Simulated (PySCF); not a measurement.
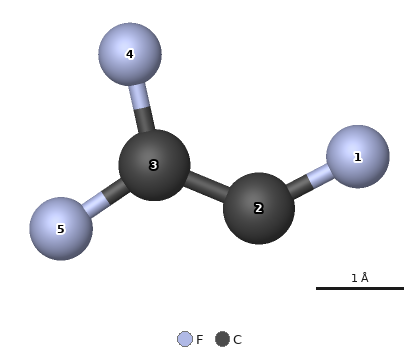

Figure 1. The starting structure (ball-and-stick view, seen on its broad side; atoms are numbered from 1 in the order of the input).

## Geometry relaxation, with input and output: C$_{2}$F$_{3}$

C$_{2}$F$_{3}$, multiplicity 2, computed with SVWN5/def2-SVP, UKS (PySCF 2.14.0).

The geometry comes from this level: PBE0-D4/def2-TZVP symmetrised. Figures and captions count atoms from 1; the log counts them from 0 in places.

Input (job.py)
```python
# F[C]=C(F)F
import numpy
from pyscf import gto, dft, symm
from pyscf.hessian import thermo
from pyscf.geomopt.geometric_solver import kernel as optimise

system = gto.M(
    atom='''
F    0.610533  -1.008742   1.549245
C    0.539753   0.063568   0.823885
C   -0.093687   0.272588  -0.305035
F   -0.815807  -0.625742  -0.942505
F   -0.076727   1.421968  -0.934755
''',
    spin=1,
    max_memory=1860,
    verbose=3,
    basis='def2-svp',
)

mf = dft.UKS(system, xc='svwn')
mf.conv_tol = 1e-10
mf.grids.level = 4
converged, mol_eq = optimise(mf, maxsteps=80)
print('converged:', converged)
print(mol_eq.tostring())

mf.reset(mol_eq)
system = mol_eq
mf.kernel()
etot = mf.e_tot
print(f'total energy: {etot:.8f} hartree')
hess = mf.Hessian().kernel()
modes = thermo.harmonic_analysis(system, hess)
print('frequencies (1/cm)', numpy.round(modes['freq_wavenumber'], 1))
symm.geom.TOLERANCE = 1e-3  # for the symmetry number
th = thermo.thermo(mf, modes['freq_au'], 298.15, 101325)
thermo.dump_thermo(system, th)
```

Run on 1 thread of Arm Neoverse N1, 112 GiB of memory available, shared host.

Run as:
```bash
OMP_NUM_THREADS=1 python job.py
```

Log
```
[file] SyntaxWarning: invalid escape sequence '\W'
  S = {(paw_set(r)[0], bool(re.search(r"spin_orbit\W+true|paw_fr", str((r.get("files") or {}).get("input") or "")) or re.search("(?i)spin.orbit\W+(value\W+)?(true|yes)|value\W+spin-orbit", json.dumps(r.get("inputs"), default=str)))) for r in records}

#|     Arguments passed to driver run_optimizer():      |#
customengine              <pyscf.geomopt.geometric_solver.PySCFEngine object>
maxiter                   80
----------------------------------------------------------
Custom engine selected.
Bonds will be generated from interatomic distances less than 1.20 times sum of covalent radii
15 internal coordinates being used (instead of 15 Cartesians)
Internal coordinate system (atoms numbered from 1):
Distance 1-2
Distance 2-3
Distance 3-4
Distance 3-5
Angle 1-2-3
Angle 2-3-5
Angle 4-3-5
Out-of-Plane 3-2-4-5
Dihedral 1-2-3-4
Dihedral 1-2-3-5
Translation-X 1-5
Translation-Y 1-5
Translation-Z 1-5
Rotation-A 1-5
Rotation-B 1-5
Rotation-C 1-5
<class 'geometric.internal.Distance'> : 4
<class 'geometric.internal.Angle'> : 3
<class 'geometric.internal.OutOfPlane'> : 1
<class 'geometric.internal.Dihedral'> : 2
<class 'geometric.internal.TranslationX'> : 1
<class 'geometric.internal.TranslationY'> : 1
<class 'geometric.internal.TranslationZ'> : 1
<class 'geometric.internal.RotationA'> : 1
<class 'geometric.internal.RotationB'> : 1
<class 'geometric.internal.RotationC'> : 1
> ===== Optimization Info: ====
> Job type: Energy minimization
> Maximum number of optimization cycles: 80
> Initial / maximum trust radius (Angstrom): 0.100 / 0.300
> Convergence Criteria:
> Will converge when all 5 criteria are reached:
>  |Delta-E| < 1.00e-06
>  RMS-Grad  < 3.00e-04
>  Max-Grad  < 4.50e-04
>  RMS-Disp  < 1.20e-03
>  Max-Disp  < 1.80e-03
> === End Optimization Info ===

Geometry optimization cycle 1
Cartesian coordinates (Angstrom)
 Atom        New coordinates             dX        dY        dZ
   F   0.610533  -1.008742   1.549245    0.000000  0.000000  0.000000
   C   0.539753   0.063568   0.823885    0.000000  0.000000 -0.000000
   C  -0.093687   0.272588  -0.305035    0.000000  0.000000  0.000000
   F  -0.815807  -0.625742  -0.942505    0.000000  0.000000  0.000000
   F  -0.076727   1.421968  -0.934755    0.000000  0.000000  0.000000

WARN: Mole.unit (angstrom) is changed to Bohr

WARN: HOMO -0.226821404754465 >= LUMO -0.226821404754465

converged SCF energy = -372.738030511575  <S^2> = 0.7562845  2S+1 = 2.0062747
--------------- UKS_Scanner gradients ---------------
         x                y                z
0 F    -0.0004835793    -0.0049922384     0.0020814943
1 C    -0.0076614468     0.0092866993    -0.0175114748
2 C     0.0095608788    -0.0057770132     0.0185379973
3 F    -0.0013965237    -0.0014032668    -0.0013964228
4 F    -0.0000365319     0.0028852658    -0.0017029781
----------------------------------------------
cycle 1: E = -372.738030512  dE = -372.738  norm(grad) = 0.0310905
Step    0 : Gradient = 1.390e-02/2.164e-02 (rms/max) Energy = -372.7380305116
Hessian Eigenvalues: 2.30000e-02 3.17355e-02 5.00000e-02 ... 6.41613e-01 6.43096e-01 6.81644e-01

Geometry optimization cycle 2
Cartesian coordinates (Angstrom)
 Atom        New coordinates             dX        dY        dZ
   F   0.616752  -1.008366   1.558792    0.006219  0.000376  0.009547
   C   0.540817   0.056059   0.829648    0.001064 -0.007509  0.005763
   C  -0.097132   0.274658  -0.312095   -0.003445  0.002070 -0.007060
   F  -0.818087  -0.622120  -0.948889   -0.002280  0.003622 -0.006384
   F  -0.077375   1.423439  -0.937077   -0.000648  0.001471 -0.002322
converged SCF energy = -372.738336233561  <S^2> = 0.7565878  2S+1 = 2.006577
--------------- UKS_Scanner gradients ---------------
         x                y                z
0 F     0.0001162727    -0.0017265519     0.0011678481
1 C     0.0000197043     0.0010530514    -0.0005689978
2 C     0.0004325316    -0.0003718566     0.0009119437
3 F    -0.0002952194    -0.0004305705    -0.0001999909
4 F    -0.0002889409     0.0014769702    -0.0013037194
----------------------------------------------
cycle 2: E = -372.738336234  dE = -0.000305722  norm(grad) = 0.00335046
Step    1 : Displace = 8.407e-03/1.148e-02 (rms/max) Trust = 1.000e-01 (=) Grad = 1.498e-03/2.088e-03 (rms/max) E (change) = -372.7383362336 (-3.057e-04) Quality = 0.997
Hessian Eigenvalues: 2.30000e-02 3.17355e-02 4.99975e-02 ... 6.28053e-01 6.62573e-01 7.43034e-01

Geometry optimization cycle 3
Cartesian coordinates (Angstrom)
 Atom        New coordinates             dX        dY        dZ
   F   0.618599  -1.005006   1.559821    0.001846  0.003360  0.001028
   C   0.540693   0.056103   0.829226   -0.000124  0.000044 -0.000422
   C  -0.098115   0.271888  -0.312555   -0.000983 -0.002769 -0.000461
   F  -0.819919  -0.620480  -0.953442   -0.001832  0.001640 -0.004553
   F  -0.075412   1.421109  -0.933066    0.001963 -0.002330  0.004011
converged SCF energy = -372.738345495642  <S^2> = 0.75657191  2S+1 = 2.0065612
--------------- UKS_Scanner gradients ---------------
         x                y                z
0 F    -0.0000844925    -0.0001924520    -0.0000263094
1 C     0.0004422228     0.0005507785     0.0003896328
2 C     0.0000020437    -0.0002030357     0.0001194785
3 F    -0.0002514163     0.0001539737    -0.0004627241
4 F    -0.0001231790    -0.0003059788    -0.0000150689
----------------------------------------------
cycle 3: E = -372.738345496  dE = -9.26208e-06  norm(grad) = 0.00107757
Step    2 : Displace = 3.913e-03/5.057e-03 (rms/max) Trust = 1.414e-01 (+) Grad = 4.819e-04/8.067e-04 (rms/max) E (change) = -372.7383454956 (-9.262e-06) Quality = 0.792
Hessian Eigenvalues: 2.29999e-02 3.17357e-02 4.99248e-02 ... 6.50071e-01 6.62238e-01 7.12681e-01

Geometry optimization cycle 4
Cartesian coordinates (Angstrom)
 Atom        New coordinates             dX        dY        dZ
   F   0.617695  -1.005360   1.558577   -0.000903 -0.000354 -0.001243
   C   0.539991   0.055445   0.828356   -0.000703 -0.000658 -0.000870
   C  -0.097843   0.273042  -0.313170    0.000272  0.001153 -0.000615
   F  -0.818499  -0.622017  -0.950993    0.001421 -0.001538  0.002448
   F  -0.074661   1.422351  -0.933092    0.000751  0.001241 -0.000026
converged SCF energy = -372.738347052018  <S^2> = 0.7565599  2S+1 = 2.0065492
--------------- UKS_Scanner gradients ---------------
         x                y                z
0 F    -0.0000290646     0.0002170451    -0.0001729589
1 C    -0.0000445279    -0.0002400742     0.0000640943
2 C    -0.0001786532     0.0001921125    -0.0003865012
3 F     0.0001305085    -0.0000739550     0.0002748513
4 F     0.0001064983    -0.0000926022     0.0002260589
----------------------------------------------
cycle 4: E = -372.738347052  dE = -1.55638e-06  norm(grad) = 0.000727232
Step    3 : Displace = 1.901e-03/3.318e-03 (rms/max) Trust = 2.000e-01 (+) Grad = 3.252e-04/4.671e-04 (rms/max) E (change) = -372.7383470520 (-1.556e-06) Quality = 0.493
Hessian Eigenvalues: 2.29998e-02 3.17356e-02 4.97281e-02 ... 6.51726e-01 6.74141e-01 7.03813e-01

Geometry optimization cycle 5
Cartesian coordinates (Angstrom)
 Atom        New coordinates             dX        dY        dZ
   F   0.618097  -1.005484   1.559302    0.000402 -0.000124  0.000725
   C   0.540161   0.055332   0.828620    0.000170 -0.000113  0.000264
   C  -0.097692   0.272715  -0.312998    0.000151 -0.000327  0.000172
   F  -0.818700  -0.621306  -0.952134   -0.000202  0.000711 -0.001141
   F  -0.074681   1.422111  -0.933288   -0.000021 -0.000240 -0.000195
converged SCF energy = -372.738347742564  <S^2> = 0.75656045  2S+1 = 2.0065497
--------------- UKS_Scanner gradients ---------------
         x                y                z
0 F    -0.0000117615    -0.0000362911    -0.0000004227
1 C     0.0000341096     0.0000502896     0.0000232816
2 C    -0.0000340335     0.0000087362    -0.0000515972
3 F     0.0000010539     0.0000041531     0.0000236297
4 F    -0.0000044482    -0.0000240518     0.0000103452
----------------------------------------------
cycle 5: E = -372.738347743  dE = -6.90546e-07  norm(grad) = 0.000104254
```

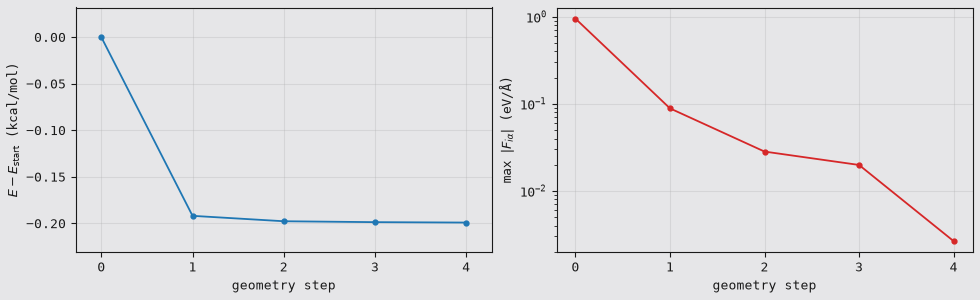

Figure 2. Progress of the relaxation, step by step (steps are counted from 0). After 4 geometry steps the energy has fallen by 0.20 kcal/mol. Largest force component: 0.95 eV/Å at the start, 0.0027 eV/Å at the end. F1 moves most after the best rigid fit: 0.013 Å. Largest moves by element: F 0.013 Å, C 0.009 Å. Distances before and after: C2–C3 1.311 → 1.326 Å, F1–C2 1.297 → 1.290 Å, C3–F5 1.311 → 1.306 Å. (Atoms are counted from 1 in the order of the input.)

```
Step    4 : Displace = 7.453e-04/1.262e-03 (rms/max) Trust = 2.000e-01 (=) Grad = 4.662e-05/6.507e-05 (rms/max) E (change) = -372.7383477426 (-6.905e-07) Quality = 1.043
Hessian Eigenvalues: 2.29998e-02 3.17356e-02 4.97281e-02 ... 6.51726e-01 6.74141e-01 7.03813e-01
Converged! =D

converged: True
F           0.61809742       -1.00548424        1.55930245
C           0.54016074        0.05533200        0.82862024
C          -0.09769202        0.27271477       -0.31299811
F          -0.81870025       -0.62130617       -0.95213395
F          -0.07468147        1.42211094       -0.93328771

WARN: HOMO -0.223892055675941 >= LUMO -0.223892055675941

converged SCF energy = -372.738347742635  <S^2> = 0.75656033  2S+1 = 2.0065496
total energy: -372.73834774 hartree
frequencies (1/cm) [ 197.8  231.2  483.4  494.   611.3  934.1 1293.3 1353.8 1868.3]
temperature 298.1500 [K]
pressure 101325.00 [Pa]
Rotational constants [GHz] 11.36044 3.75710 2.82336
Symmetry number 1
Zero-point energy (ZPE) 0.01701 [Eh]   44663.867 [J/mol]
                           tot       elec      trans        rot        vib
Entropy [J/mol/K]       300.672      5.763    163.555    106.242     25.112
Cv [J/mol/K]             58.182      0.000     12.472     12.472     33.238
Cp [J/mol/K]             66.496      0.000     20.786     12.472     33.238
Internal energy [J/mol]                      3718.434   3718.434  49299.564
Internal energy [Eh]   -372.71674  -372.73835
Enthalpy [J/mol]                             6197.391   3718.434  49299.564
Enthalpy [Eh]          -372.71579
Gibbs free energy [J/mol]                  -42566.437 -27957.595  41812.478
Gibbs free energy [Eh] -372.74994
```

Trajectory as extended XYZ (Å, eV, eV/Å), 5 frames, from step=0 to step=4
```
5
Properties=species:S:1:pos:R:3:forces:R:3 step=0 energy=-10142.71852
F     0.6105   -1.0087    1.5492    0.0249   0.2567  -0.1070
C     0.5398    0.0636    0.8239    0.3940  -0.4775   0.9005
C    -0.0937    0.2726   -0.3050   -0.4916   0.2971  -0.9533
F    -0.8158   -0.6257   -0.9425    0.0718   0.0722   0.0718
F    -0.0767    1.4220   -0.9348    0.0019  -0.1484   0.0876
5
Properties=species:S:1:pos:R:3:forces:R:3 step=1 energy=-10142.72684
F     0.6168   -1.0084    1.5588   -0.0060   0.0888  -0.0601
C     0.5408    0.0561    0.8296   -0.0010  -0.0541   0.0293
C    -0.0971    0.2747   -0.3121   -0.0222   0.0191  -0.0469
F    -0.8181   -0.6221   -0.9489    0.0152   0.0221   0.0103
F    -0.0774    1.4234   -0.9371    0.0149  -0.0759   0.0670
5
Properties=species:S:1:pos:R:3:forces:R:3 step=2 energy=-10142.72709
F     0.6186   -1.0050    1.5598    0.0043   0.0099   0.0014
C     0.5407    0.0561    0.8292   -0.0227  -0.0283  -0.0200
C    -0.0981    0.2719   -0.3126   -0.0001   0.0104  -0.0061
F    -0.8199   -0.6205   -0.9534    0.0129  -0.0079   0.0238
F    -0.0754    1.4211   -0.9331    0.0063   0.0157   0.0008
5
Properties=species:S:1:pos:R:3:forces:R:3 step=3 energy=-10142.72713
F     0.6177   -1.0054    1.5586    0.0015  -0.0112   0.0089
C     0.5400    0.0554    0.8284    0.0023   0.0123  -0.0033
C    -0.0978    0.2730   -0.3132    0.0092  -0.0099   0.0199
F    -0.8185   -0.6220   -0.9510   -0.0067   0.0038  -0.0141
F    -0.0747    1.4224   -0.9331   -0.0055   0.0048  -0.0116
5
Properties=species:S:1:pos:R:3:forces:R:3 step=4 energy=-10142.72715
F     0.6181   -1.0055    1.5593    0.0006   0.0019   0.0000
C     0.5402    0.0553    0.8286   -0.0018  -0.0026  -0.0012
C    -0.0977    0.2727   -0.3130    0.0018  -0.0004   0.0027
F    -0.8187   -0.6213   -0.9521   -0.0001  -0.0002  -0.0012
F    -0.0747    1.4221   -0.9333    0.0002   0.0012  -0.0005
```

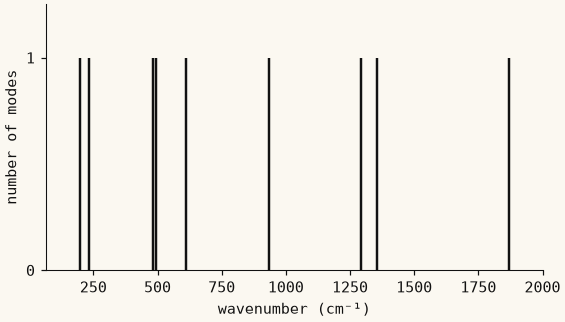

Figure 3. Harmonic vibrational wavenumbers from the force constants; neighbouring modes closer than 8 cm⁻¹ are counted in one stick. 9 modes from 198 to 1868 cm⁻¹, none imaginary.

Key numbers

```csv
quantity,value
outcome,converged
total energy,−372.738348 hartree
basis functions,70
⟨S²⟩,0.757
zero-point energy,0.017012 hartree
dipole moment,0.30 D
"wavenumbers, lowest and highest",198 and 1868 cm⁻¹
wall time,3.8 min
peak memory,0.82 GiB
```
